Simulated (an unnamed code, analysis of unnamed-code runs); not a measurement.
# Preparing Li2O (Fm-3m) as a host crystal, part 2 of 2

Aim: the runs on the perfect crystal Li2O (Fm-3m) that a defect calculation needs first.

unnamed code; plane-wave PAW DFT, PBE; single point of the host's primitive cell on a dense mesh (the session's first sound run).

So far: Set-up; Primitive cell on a dense mesh; Self-consistent run; Defect free supercell relaxed from its symmetric sites.

### Step 5. Defect free supercell relaxed from displaced atoms

This step: plane-wave PAW DFT, PBE; relaxation of the defect-free supercell from random displacements, a test of the host's stability (unnamed code).

Input file pristine.rattled/input.yaml:

```yaml
crystal:
  lattice:
    - [0.0, 9.2514686808, 9.2514686808]
    - [9.2514686808, 0.0, 9.2514686808]
    - [9.2514686808, 9.2514686808, 0.0]
  atoms:
    - { symbol: Li, position: [0.1875, 0.1875, 0.1875] }
    - { symbol: Li, position: [0.0625, 0.0625, 0.0625] }
    - { symbol: O, position: [0.0, 0.0, 0.0] }
    - { symbol: Li, position: [0.1875, 0.1875, 0.4375] }
    - { symbol: Li, position: [0.0625, 0.0625, 0.3125] }
    - { symbol: O, position: [0.0, 0.0, 0.25] }
    - { symbol: Li, position: [0.1875, 0.1875, 0.6875] }
    - { symbol: Li, position: [0.0625, 0.0625, 0.5625] }
    - { symbol: O, position: [0.0, 0.0, 0.5] }
    - { symbol: Li, position: [0.1875, 0.1875, 0.9375] }
    - { symbol: Li, position: [0.0625, 0.0625, 0.8125] }
    - { symbol: O, position: [0.0, 0.0, 0.75] }
    - { symbol: Li, position: [0.1875, 0.4375, 0.1875] }
    - { symbol: Li, position: [0.0625, 0.3125, 0.0625] }
    - { symbol: O, position: [0.0, 0.25, 0.0] }
    - { symbol: Li, position: [0.1875, 0.4375, 0.4375] }
    - { symbol: Li, position: [0.0625, 0.3125, 0.3125] }
    - { symbol: O, position: [0.0, 0.25, 0.25] }
    - { symbol: Li, position: [0.1875, 0.4375, 0.6875] }
    - { symbol: Li, position: [0.0625, 0.3125, 0.5625] }
    - { symbol: O, position: [0.0, 0.25, 0.5] }
    - { symbol: Li, position: [0.1875, 0.4375, 0.9375] }
    - { symbol: Li, position: [0.0625, 0.3125, 0.8125] }
    - { symbol: O, position: [0.0, 0.25, 0.75] }
    - { symbol: Li, position: [0.1875, 0.6875, 0.1875] }
    - { symbol: Li, position: [0.0625, 0.5625, 0.0625] }
    - { symbol: O, position: [0.0, 0.5, 0.0] }
    - { symbol: Li, position: [0.1875, 0.6875, 0.4375] }
    - { symbol: Li, position: [0.0625, 0.5625, 0.3125] }
    - { symbol: O, position: [0.0, 0.5, 0.25] }
[... 156 atom lines left out ...]
    - { symbol: Li, position: [0.9375, 0.9375, 0.6875] }
    - { symbol: Li, position: [0.8125, 0.8125, 0.5625] }
    - { symbol: O, position: [0.75, 0.75, 0.5] }
    - { symbol: Li, position: [0.9375, 0.9375, 0.9375] }
    - { symbol: Li, position: [0.8125, 0.8125, 0.8125] }
    - { symbol: O, position: [0.75, 0.75, 0.75] }
basis:
  ecutwfc: 420
  xc_grid: 2
hamiltonian:
  xc: pbe
kpoints:
  mp_grid: { grid: [1, 1, 1] }
scf:
  occupations: { method: fermi_dirac, width: 0.01 }
  max_iter: 80
output:
  forces: true
relax:
  f_tol: 0.01
  max_steps: 120
  random_displacement: { amplitude: 0.08, seed: 57 }
checkpoint:
  write: "../pristine.rattled.run"
  compress: false
  write_wavefunctions: false
  write_every: 100000
```

Started as:

```sh
dft run input.yaml --threads 4 --pin off --max-ram 18841MiB --backend cpu --events-out ev --progress --plain --runs-dir out
```

Numbers of over 12 decimals in the logs are rounded to 6 here.

The log of the run:

```text
[...]
Crystal: 192 atoms, lattice volume = 1583.660 Å³
Basis set: ecut = 420 eV, 30923 PW (Γ), exchange–correlation on 180×180×180 points (8 copies of the dense FFT grid, shifted against one another)
Bands: 576, of which v1, the nominal top of the filled ones, is band 384 counted from 1 (383 counted from 0)
Symmetry: 1 space group operations
k-points: 1
[...]
SCF iter   1: F=—  HF=-62706.885197 eV  |F-HF|=—  |Δ(HF+E_count)|=         —  Δρ=6.65e-4  dr2=4.27e-3  ethr=1.77e-3  ⟨swp⟩=6.0  Hψ=2512  notcnv=0  defer=106
[...]
SCF iter   6: F=-62706.866454 eV  HF=-62706.866454 eV  |F-HF|=6.04e-8  |Δ(HF+E_count)|=   3.82e-8  Δρ=2.29e-6  dr2=1.14e-7  ethr=1.38e-10  ⟨swp⟩=1.0  Hψ=1214  notcnv=0
SCF 1 converged in 6 iterations: F = -62706.866454 eV  dr2 = 1.14e-7
[...]
relax step   1: F+E_penalty+E_count = -62706.86645410 eV  Δ(F+E_penalty+E_count) = +0.000e0 eV  max|allowed force component| = 9.716e-1 eV/Å  Δτ_max = 0.0000 Å  (6 SCF iters, dr2 threshold 2.50e-6 eV, accepted)
[... the SCF cycles and remarks between the steps are left out from here to the last step ...]
relax step   2: F+E_penalty+E_count = -62709.48444666 eV  Δ(F+E_penalty+E_count) = -2.618e0 eV  max|allowed force component| = 5.512e-1 eV/Å  Δτ_max = 0.0700 Å  (6 SCF iters, dr2 threshold 5.90e-5 eV, accepted)
relax step   3: F+E_penalty+E_count = -62711.04053642 eV  Δ(F+E_penalty+E_count) = -1.556e0 eV  max|allowed force component| = 9.133e-3 eV/Å  Δτ_max = 0.0929 Å  (6 SCF iters, dr2 threshold 1.90e-5 eV, accepted)
iter 1 solved again at ethr=4.76e-10 eV; its pass at ethr=3.10e-3 eV (dr2=3.66e-6 eV) is discarded
[...]
SCF iter   6: F=-62711.040538 eV  HF=-62711.040538 eV  |F-HF|=7.28e-12  |Δ(HF+E_count)|=  1.60e-10  Δρ=4.93e-8  dr2=5.43e-11  ethr=1.00e-12  ⟨swp⟩=1.0  Hψ=968  notcnv=0
SCF 4 converged in 6 iterations: F = -62711.040538 eV  dr2 = 5.43e-11
relax step   4: F+E_penalty+E_count = -62711.04053825 eV  Δ(F+E_penalty+E_count) = -1.829e-6 eV  max|allowed force component| = 9.112e-3 eV/Å  Δτ_max = 0.0000 Å  (6 SCF iters, accepted)
SCF converged after 6 iterations
Free energy (F): -62711.040538 eV
[...]
Internal energy: -62711.040538 eV  (E = F + TS)
E sigma→0 (E₀):  -62711.040538 eV
Fermi energy:    5.397818 eV
[...]
--- Forces (eV/Å), atoms counted from 1 ---
  atom   1  Li    -0.00143694     0.00788006    -0.00139080
  atom   2  Li     0.00004421    -0.00660022    -0.00139588
  atom   3  O     -0.00065299     0.00048836    -0.00079340
  atom   4  Li     0.00020836    -0.00580873     0.00390693
  atom   5  Li    -0.00176875     0.00240051    -0.00278629
  atom   6  O     -0.00093315    -0.00159490    -0.00503679
  atom   7  Li    -0.00347454     0.00039747    -0.00327540
  atom   8  Li     0.00089341     0.00356671    -0.00190772
  atom   9  O     -0.00301879     0.00005712    -0.00309605
  atom  10  Li    -0.00139262     0.00359780    -0.00380448
  atom  11  Li    -0.00422215     0.00135466     0.00466258
  atom  12  O     -0.00073628     0.00121387     0.00241476
  atom  13  Li     0.00049746     0.00027215    -0.00445397
  atom  14  Li    -0.00247933     0.00362752     0.00140337
  atom  15  O      0.00293334     0.00175186    -0.00023812
  atom  16  Li     0.00339359     0.00044057     0.00121420
  atom  17  Li    -0.00463913    -0.00370142    -0.00250260
  atom  18  O     -0.00234193    -0.00024042    -0.00164993
  atom  19  Li     0.00622269    -0.00563014    -0.00274910
  atom  20  Li     0.00256919     0.00548981    -0.00193461
  atom  21  O      0.00000732    -0.00339290    -0.00282184
  atom  22  Li     0.00167619    -0.00221779    -0.00562144
  atom  23  Li    -0.00192626    -0.00252988    -0.00377853
  atom  24  O     -0.00361267    -0.00085291     0.00316879
  atom  25  Li     0.00405953     0.00029475     0.00367301
  atom  26  Li    -0.00586123     0.00457608    -0.00066455
  atom  27  O     -0.00443746     0.00518849     0.00486835
  atom  28  Li    -0.00055564     0.00734665     0.00565245
  atom  29  Li     0.00230072    -0.00119707     0.00462265
  atom  30  O     -0.00468860    -0.00350397     0.00035957
  atom  31  Li     0.00316887    -0.00033256     0.00315366
  atom  32  Li     0.00205659    -0.00509213     0.00350951
  atom  33  O     -0.00149074    -0.00275896     0.00418009
  atom  34  Li     0.00124278     0.00175802     0.00330221
  atom  35  Li     0.00253639     0.00428114     0.00341901
  atom  36  O      0.00389338     0.00121827     0.00063490
  atom  37  Li     0.00014505    -0.00790504    -0.00483386
  atom  38  Li    -0.00426946    -0.00356088    -0.00104920
  atom  39  O     -0.00187606    -0.00411304     0.00202040
  atom  40  Li     0.00158263     0.00110862    -0.00589448
[...]
atom 181  Li     0.00418524     0.00858472     0.00234690
  atom 182  Li    -0.00272579     0.00279336     0.00068123
  atom 183  O      0.00036461    -0.00183223    -0.00167070
  atom 184  Li     0.00054576    -0.00481172     0.00298979
  atom 185  Li    -0.00417684     0.00223095    -0.00136603
  atom 186  O     -0.00127530    -0.00222182    -0.00156011
  atom 187  Li     0.00259713     0.00256432     0.00358304
  atom 188  Li     0.00390942     0.00188454    -0.00199253
  atom 189  O     -0.00295283     0.00011498     0.00224330
  atom 190  Li    -0.00489608    -0.00216593     0.00607551
  atom 191  Li    -0.00258894     0.00394314     0.00006597
  atom 192  O     -0.00423945    -0.00138137    -0.00325555
  max |Σ_I F_I| component: 1.44e-4 eV/Å
--- Relaxed structure (4 steps of the walk, 4 accepted, 0 SCFs on fresh bases) ---
  F+E_penalty+E_count = -62711.04053825 eV   max|allowed force component| = 9.112e-3 eV/Å
  atoms:
    - { symbol: Li, position: [0.187377, 0.188094, 0.186979] }
    - { symbol: Li, position: [0.062830, 0.062640, 0.062220] }
    - { symbol: O, position: [3.262712310404882e-5, 0.000410, -0.000442] }
    - { symbol: Li, position: [0.187609, 0.187581, 0.437178] }
    - { symbol: Li, position: [0.062547, 0.062966, 0.311982] }
    - { symbol: O, position: [0.000185, 0.000467, 0.249457] }
    - { symbol: Li, position: [0.187400, 0.187952, 0.687108] }
    - { symbol: Li, position: [0.062489, 0.062822, 0.562046] }
    - { symbol: O, position: [9.507356546029734e-5, 0.000426, 0.499474] }
    - { symbol: Li, position: [0.187570, 0.187926, 0.937036] }
    - { symbol: Li, position: [0.062162, 0.063006, 0.812206] }
    - { symbol: O, position: [-5.6711660815299215e-5, 0.000351, 0.749605] }
    - { symbol: Li, position: [0.187566, 0.437958, 0.186874] }
    - { symbol: Li, position: [0.062495, 0.313081, 0.061924] }
    - { symbol: O, position: [0.000114, 0.250412, -0.000480] }
    - { symbol: Li, position: [0.187622, 0.437776, 0.437003] }
    - { symbol: Li, position: [0.062591, 0.312965, 0.312214] }
    - { symbol: O, position: [4.211556313574172e-5, 0.250483, 0.249505] }
    - { symbol: Li, position: [0.187959, 0.437684, 0.686921] }
    - { symbol: Li, position: [0.062488, 0.312901, 0.561907] }
    - { symbol: O, position: [1.6270852765926103e-5, 0.250384, 0.499550] }
    - { symbol: Li, position: [0.187535, 0.438096, 0.936947] }
    - { symbol: Li, position: [0.062667, 0.312980, 0.812046] }
    - { symbol: O, position: [-1.1245756410094288e-5, 0.250332, 0.749674] }
    - { symbol: Li, position: [0.187524, 0.687562, 0.187182] }
    - { symbol: Li, position: [0.062216, 0.563105, 0.062147] }
    - { symbol: O, position: [-0.000111, 0.500446, -0.000416] }
    - { symbol: Li, position: [0.187183, 0.687786, 0.437043] }
    - { symbol: Li, position: [0.062437, 0.562662, 0.312238] }
    - { symbol: O, position: [-5.2280501863122275e-5, 0.500455, 0.249653] }
    - { symbol: Li, position: [0.187577, 0.687657, 0.687147] }
    - { symbol: Li, position: [0.062556, 0.562550, 0.562285] }
    - { symbol: O, position: [7.969473717450715e-6, 0.500280, 0.499674] }
    - { symbol: Li, position: [0.187346, 0.687944, 0.936966] }
    - { symbol: Li, position: [0.062491, 0.562759, 0.811948] }
    - { symbol: O, position: [0.000146, 0.500301, 0.749534] }
    - { symbol: Li, position: [0.187922, 0.937813, 0.187136] }
    - { symbol: Li, position: [0.062694, 0.812897, 0.062107] }
    - { symbol: O, position: [-4.147199800758061e-5, 0.750362, -0.000347] }
    - { symbol: Li, position: [0.187756, 0.938037, 0.436793] }
    - { symbol: Li, position: [0.062609, 0.813200, 0.311604] }
    - { symbol: O, position: [1.9952977357517998e-5, 0.750451, 0.249565] }
    - { symbol: Li, position: [0.187480, 0.937937, 0.687266] }
    - { symbol: Li, position: [0.062891, 0.812896, 0.561914] }
    - { symbol: O, position: [0.000140, 0.750373, 0.499449] }
    - { symbol: Li, position: [0.187584, 0.938053, 0.936736] }
    - { symbol: Li, position: [0.062477, 0.813015, 0.811821] }
    - { symbol: O, position: [3.141961895697376e-5, 0.750353, 0.749525] }
    - { symbol: Li, position: [0.437629, 0.188098, 0.186717] }
    - { symbol: Li, position: [0.312671, 0.062897, 0.062076] }
    - { symbol: O, position: [0.250093, 0.000325, -0.000400] }
    - { symbol: Li, position: [0.437640, 0.187722, 0.436907] }
    - { symbol: Li, position: [0.312827, 0.062891, 0.311740] }
    - { symbol: O, position: [0.250142, 0.000293, 0.249565] }
    - { symbol: Li, position: [0.437665, 0.188101, 0.686930] }
    - { symbol: Li, position: [0.312517, 0.062891, 0.562139] }
    - { symbol: O, position: [0.250041, 0.000357, 0.499545] }
    - { symbol: Li, position: [0.437767, 0.187833, 0.936911] }
    - { symbol: Li, position: [0.312657, 0.063035, 0.811895] }
    - { symbol: O, position: [0.250084, 0.000342, 0.749585] }
[...]
- { symbol: O, position: [0.250021, 0.250481, -0.000524] }
[...]
- { symbol: O, position: [0.250021, 0.250431, 0.249438] }
[...]
- { symbol: O, position: [0.250002, 0.250291, 0.499555] }
[...]
- { symbol: O, position: [0.250139, 0.250404, 0.749482] }
[...]
- { symbol: O, position: [0.250023, 0.500414, -0.000541] }
[...]
- { symbol: O, position: [0.249975, 0.500317, 0.249543] }
[...]
- { symbol: O, position: [0.250109, 0.500286, 0.499539] }
[...]
- { symbol: O, position: [0.250130, 0.500306, 0.749531] }
[...]
- { symbol: O, position: [0.249973, 0.750339, -0.000445] }
[...]
- { symbol: O, position: [0.250021, 0.750339, 0.249545] }
[...]
- { symbol: O, position: [0.250063, 0.750328, 0.499506] }
[...]
- { symbol: O, position: [0.250011, 0.750316, 0.749565] }
[...]
- { symbol: O, position: [0.500092, 0.000261, -0.000422] }
[...]
- { symbol: O, position: [0.499983, 0.000340, 0.249597] }
[...]
- { symbol: O, position: [0.500016, 0.000348, 0.499632] }
[...]
- { symbol: O, position: [0.500123, 0.000339, 0.749504] }
[...]
- { symbol: O, position: [0.500070, 0.250308, -0.000585] }
[...]
- { symbol: O, position: [0.500013, 0.250318, 0.249479] }
[...]
- { symbol: O, position: [0.500075, 0.250460, 0.499466] }
[...]
- { symbol: O, position: [0.500098, 0.250341, 0.749525] }
[...]
- { symbol: O, position: [0.750061, 0.250353, -0.000455] }
[...]
- { symbol: O, position: [0.750020, 0.250391, 0.249544] }
[...]
- { symbol: O, position: [0.750061, 0.250378, 0.499440] }
[...]
- { symbol: O, position: [0.750034, 0.250326, 0.749534] }
[...]
- { symbol: O, position: [0.750046, 0.500260, -0.000383] }
[...]
- { symbol: O, position: [0.750000, 0.500411, 0.249507] }
    - { symbol: Li, position: [0.937630, 0.688088, 0.686918] }
    - { symbol: Li, position: [0.812734, 0.562836, 0.562154] }
    - { symbol: O, position: [0.749982, 0.500445, 0.499569] }
    - { symbol: Li, position: [0.937484, 0.687832, 0.936950] }
    - { symbol: Li, position: [0.812828, 0.562812, 0.811982] }
    - { symbol: O, position: [0.750103, 0.500275, 0.749684] }
    - { symbol: Li, position: [0.937358, 0.938045, 0.186802] }
    - { symbol: Li, position: [0.812474, 0.812709, 0.062180] }
    - { symbol: O, position: [0.750002, 0.750346, -0.000399] }
    - { symbol: Li, position: [0.937747, 0.937668, 0.437088] }
    - { symbol: Li, position: [0.812403, 0.812991, 0.312212] }
    - { symbol: O, position: [0.749998, 0.750452, 0.249634] }
    - { symbol: Li, position: [0.937390, 0.937844, 0.686990] }
    - { symbol: Li, position: [0.812584, 0.812833, 0.561994] }
    - { symbol: O, position: [0.750026, 0.750387, 0.499668] }
    - { symbol: Li, position: [0.937481, 0.937622, 0.937338] }
    - { symbol: Li, position: [0.812344, 0.812895, 0.812082] }
    - { symbol: O, position: [0.750092, 0.750354, 0.749584] }
```

Run time: 82 s. Hardware: 4 threads of Arm Neoverse V2, shared host; peak memory 2.5 GiB; 5.3 min of CPU time.

Relaxation path:

```tsv
step	energy less that of the first step (eV)	largest force component (eV/Å)
1	0.0000	0.9716
2	-2.6180	0.5512
3	-4.1741	0.0091
4	-4.1741	0.0091
```

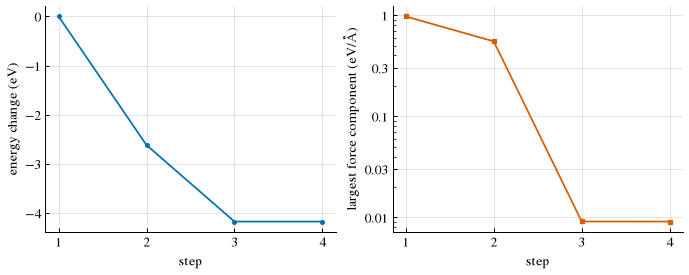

Energy and largest force along the relaxation.

The relaxation ends 22 meV an atom lower than the displaced start, with a largest force component of 0.0091 eV/Å.

### Step 6. Summary of results

```
supercell relaxed in its symmetry less the displaced and relaxed one : -0.001 eV
energy an atom at the zone centre alone less that on the dense mesh  : 0.001 eV
```

**Reading.** Step 5: The energy fell by 4.174 eV from the randomly displaced start; against the sites as typed, Li89 ends farthest off, by 0.01 Å, once the mean shift is taken out. The displaced cell ends within 0.01 eV of the symmetric one relaxed in its symmetry, so no lower structure shows in this supercell. All at zero temperature.

[Logs are printed without paths, hosts, clocks, repeated set-up lines and the standing remarks that a program may print on its own settings, such as how far it seeks lower states.]

[Hosts, paths, dates, database ids (printed as entryN), source tags and the programs' standing remarks are cut or masked in the printed files.]

[Runs of the host that timed out are not shown.]

[For some hosts the program warned that the k-mesh of the response run may be too coarse for force constants and the static dielectric constant; such warnings are not always shown.]
